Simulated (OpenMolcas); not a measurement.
**A workflow on quartet [NH3]+**

We compute a series of 9 runs (ROHF/pcseg-0, CASSCF(7,7)/pcseg-0, CASPT2(7,7)/pcseg-0, CASPT2[IPEA 0](7,7)/pcseg-0, SC-NEVPT2(7,7)/pcseg-0, PC-NEVPT2(7,7)/pcseg-0, MC-PDFT[tPBE](7,7)/pcseg-0, MRCI(7,7)/pcseg-0, and more) of quartet [NH3]+. 

Program for the calculation: OpenMolcas 26.06.

### Step 1. The structure to begin with

[NH3]+: 4 atoms, total charge +1, spin state quartet. As SMILES of the parent species, `[NH3+]`. The coordinates come from a GFN2-xTB relaxation. That shape belongs to the parent species and isn't relaxed for this state.

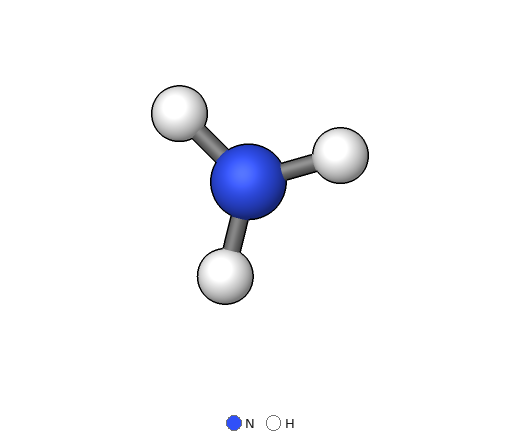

The structure, seen from a chosen angle (nitrogen blue, hydrogen white).

### Step 2. The energy at ROHF/pcseg-0 (run 1)

The input, step1.input:

```
* H3N Hartree-Fock

&GATEWAY
  BASLIB=$CurrDir
  COORD
  4
  bohr
  N      0.00026456    -0.00154958    -0.00062361
  H      0.96508313    -0.45117211     1.62384166
  H     -1.88114677    -0.45262720    -0.16971630
  H      0.91579907     0.90532999    -1.45350175
  BASIS=pcseg-0
  GROUP=NoSym

&SEWARD

&SCF
  UHF
  CHARGE=1
  SPIN=4
  PRORBITALS=1 1

&RASSCF
  FILEORB=$Project.UnaOrb
  SPIN=4
  NACTEL=3 0 0
  INACTIVE=3
  RAS2=3
  OUTORBITALS=Canonical
  ORBLISTING=Nothing
```

The basis set pcseg-0 is read from a file made from the Basis Set Exchange's data (not shown).

On the command line:

```
export MOLCAS_MEM=1860
pymolcas step1.input > step1.log
```

The log of the run (excerpt; [...] marks lines left out):

```text
--- Start Module: gateway ---
[...]
--- Stop Module: gateway /rc=_RC_ALL_IS_WELL_ ---
[...]
      Basis functions           15
[...]
--- Start Module: scf ---
[...]
       Convergence after  40 Iterations
[...]
::    Total SCF energy                                -55.1738745790
[...]
      Total spin, S                                     1.5015793823
[...]
--- Stop Module: scf /rc=_RC_ALL_IS_WELL_ ---
[...]
--- Start Module: rasscf ---
[...]
      Number of active orbitals                  3
[...]
      Spin quantum number                      1.5
[...]
      Active orbitals                            3
[...]
      Number of CSFs                             1
[...]
      Number of root(s) required                 1
[...]
      Convergence after 12 iterations
[...]
      printout of CI-coefficients larger than  0.05 for root  1
      energy=     -55.170760
      conf/sym  111     Coeff  Weight
             1  uuu   1.00000 1.00000
      Natural orbitals and occupation numbers for root  1
      sym 1:   1.000000   1.000000   1.000000
      ************************************************************************************************************************
      *                                                    Final results                                                     *
[...]
::    RASSCF root number  1 Total energy:    -55.17075961
[...]
      Total electronic charge=    9.000000
      Total            charge=    1.000000
[...]
      Dipole Moment (debye):
      Origin of the operator (angstrom)=    0.0001   -0.0006   -0.0003
                   X= -1.3166E+00               Y= -1.3001E+00               Z=  2.0906E+00           Total=  2.7918E+00
      Center of Charge (angstrom)
[...]
--- Stop Module: rasscf /rc=_RC_ALL_IS_WELL_ ---
[...]
```

It took 3.3 s on 1 thread of Arm Neoverse V1, shared host; peak memory 0.37 GiB.

### Step 3. The energy at CASSCF(7,7)/pcseg-0 (run 2)

The input, step2.inp:

```
* H3N CASSCF
>>> EXPORT MOLCAS_PRINT=2
&GATEWAY
BasLib=$CurrDir
Coord
4
bohr
N      0.00026456    -0.00154958    -0.00062361
H      0.96508313    -0.45117211     1.62384166
H     -1.88114677    -0.45262720    -0.16971630
H      0.91579907     0.90532999    -1.45350175
Basis=pcseg-0
Group=NoSym
&SEWARD
&RASSCF
FileOrb=$CurrDir/step1.RasOrb
Spin=4
Nactel=7 0 0
Inactive=1
Ras2=7
OrbListing=Nothing
OrbAppear=Compact
```

The basis set pcseg-0 is read from a file made from the Basis Set Exchange's data (not shown).

On the command line:

```
export MOLCAS_MEM=1860
pymolcas step2.inp > step2.log
```

The log of the run (excerpt; [...] marks lines left out):

```text
--- Start Module: gateway ---
[...]
--- Stop Module: gateway /rc=_RC_ALL_IS_WELL_ ---
--- Start Module: seward ---
[...]
      Basis functions           15
--- Stop Module: seward /rc=_RC_ALL_IS_WELL_ ---
--- Start Module: rasscf ---
[...]
      Number of active orbitals                  7
[...]
      Spin quantum number                      1.5
[...]
      Active orbitals                            7
[...]
      Number of CSFs                           392
[...]
      Number of root(s) required                 1
[...]
      Convergence after 13 iterations
[...]
      printout of CI-coefficients larger than  0.05 for root  1
      energy=     -55.215143
      conf/sym  1111111     Coeff  Weight
             1  22uuu00   0.98651 0.97321
             8  u22u0u0   0.06695 0.00448
           187  20uuu02   0.06989 0.00489
      Natural orbitals and occupation numbers for root  1
      sym 1:   1.983338   1.975771   1.004679   1.000000   0.995046   0.019769   0.021396
      ************************************************************************************************************************
      *                                                    Final results                                                     *
[...]
::    RASSCF root number  1 Total energy:    -55.21514259
[...]
      Total electronic charge=    9.000000
      Total            charge=    1.000000
[...]
      Dipole Moment (debye):
      Origin of the operator (angstrom)=    0.0001   -0.0006   -0.0003
                   X= -1.2146E+00               Y= -1.1993E+00               Z=  1.9281E+00           Total=  2.5751E+00
      Center of Charge (angstrom)
[...]
--- Stop Module: rasscf /rc=_RC_ALL_IS_WELL_ ---
[...]
```

It took 2.1 s on 1 thread of Arm Neoverse V1, shared host; peak memory 0.37 GiB.

Runs 3 to 8 aren't shown in full; the table further down has their settings and results.

### Step 4. A single-point energy at MRACPF(7,7)/pcseg-0 (run 9)

The input, step9.inp:

```
* H3N MR-ACPF
>>> EXPORT MOLCAS_PRINT=2

&GATEWAY
 BasLib=$CurrDir
 Coord
 4
 bohr
 N      0.00026456    -0.00154958    -0.00062361
 H      0.96508313    -0.45117211     1.62384166
 H     -1.88114677    -0.45262720    -0.16971630
 H      0.91579907     0.90532999    -1.45350175
 Basis=pcseg-0
 Group=NoSym

&SEWARD

&RASSCF
 FileOrb=$CurrDir/step2.RasOrb
 Spin=4
 Nactel=7 0 0
 Inactive=1
 Ras2=7
 OrbListing=Nothing
 OrbAppear=Compact

&MOTRA
 LumOrb
 Frozen=1

&GUGA
 Electrons=7
 Spin=4
 Inactive=0
 Active=7
 CIAll=1

&MRCI
 ACPF
```

The basis set pcseg-0 is read from a file made from the Basis Set Exchange's data (not shown).

On the command line:

```
export MOLCAS_MEM=1860
pymolcas step9.inp > step9.log
```

The log of the run (excerpt; [...] marks lines left out):

```text
--- Start Module: gateway ---
[...]
--- Stop Module: gateway /rc=_RC_ALL_IS_WELL_ ---
[...]
      Basis functions           15
[...]
      Number of active orbitals                  7
[...]
      Spin quantum number                      1.5
[...]
      Active orbitals                            7
[...]
      Number of CSFs                           392
[...]
      Number of root(s) required                 1
[...]
      Convergence after  6 iterations
[...]
      printout of CI-coefficients larger than  0.05 for root  1
      energy=     -55.215143
      conf/sym  1111111     Coeff  Weight
             1  22uuu00  -0.98651 0.97321
             8  u22u0u0  -0.06697 0.00448
           187  20uuu02  -0.06989 0.00488
      Natural orbitals and occupation numbers for root  1
      sym 1:   1.983338   1.975774   1.004681   1.000000   0.995044   0.019770   0.021394
      ************************************************************************************************************************
      *                                                    Final results                                                     *
[...]
::    RASSCF root number  1 Total energy:    -55.21514259
[...]
      Dipole Moment (debye):
      Origin of the operator (angstrom)=    0.0001   -0.0006   -0.0003
                   X= -1.2145E+00               Y= -1.1992E+00               Z=  1.9279E+00           Total=  2.5749E+00
      Center of Charge (angstrom)
[...]
      *** WARNING: Default frozen orbitals is overwritten by user input.
      *** Default values:   1
[...]
--- Start Module: guga ---
[...]
--- Stop Module: guga /rc=_RC_ALL_IS_WELL_ ---
--- Start Module: mrci ---
[...]
       USE THE DEFAULT ACPF G-VALUE GFAC=  0.28571428571428570
[...]
    MR ACPF CALCULATION.
[...]
            REFERENCE CI ENERGY:   -55.21514259
[...]
        ACPF CORRELATION ENERGY:    -0.05173450
                    ACPF ENERGY:   -55.26687709
[...]
      Total electronic charge=    9.000000
      Total            charge=    1.000000
[...]
  ACPF State   1     Total energy:    -55.26687709
[...]
--- Stop Module: mrci /rc=_RC_ALL_IS_WELL_ ---
[...]
```

Run time: 4.2 s. Hardware: 1 thread of Arm Neoverse V1, shared host; peak memory 0.37 GiB.

### Step 5. All runs side by side

| run | level | active rule | inactive | energy (Eh) | wall time |
| --- | --- | --- | --- | --- | --- |
| 1 | ROHF/pcseg-0 | – | – | -55.170760 | 3.3 s |
| 2 | CASSCF(7,7)/pcseg-0 | full valence | 1 | -55.215143 | 2.1 s |
| 3 | CASPT2(7,7)/pcseg-0 | full valence | 1 | -55.254808 | 2.1 s |
| 4 | CASPT2[IPEA 0](7,7)/pcseg-0 | full valence | 1 | -55.256671 | 2.1 s |
| 5 | SC-NEVPT2(7,7)/pcseg-0 | full valence | 1 | -55.252124 | 2.3 s |
| 6 | PC-NEVPT2(7,7)/pcseg-0 | full valence | 1 | -55.254129 | 2.3 s |
| 7 | MC-PDFT[tPBE](7,7)/pcseg-0 | full valence | 1 | -55.391718 | 2.3 s |
| 8 | MRCI(7,7)/pcseg-0 | full valence | 1 | -55.264837 | 3.9 s |
| 9 | MRACPF(7,7)/pcseg-0 | full valence | 1 | -55.266877 | 4.2 s |

### Step 6. Results

```
                                quantity         value
run 9, MRACPF(7,7)/pcseg-0: total energy  -55.26688 Eh
```

In words: Below the ROHF energy at the same shape and in the same basis (pcseg-0): CASSCF(7,7) -44.4 mEh; CASPT2(7,7) -84.0 mEh; CASPT2[IPEA 0](7,7) -85.9 mEh; SC-NEVPT2(7,7) -81.4 mEh; PC-NEVPT2(7,7) -83.4 mEh; MRCI(7,7) -94.1 mEh. Active-space methods hold only the correlation inside their space unless a perturbation or CI step follows. All runs together took 25 s, the longest 4.2 s.
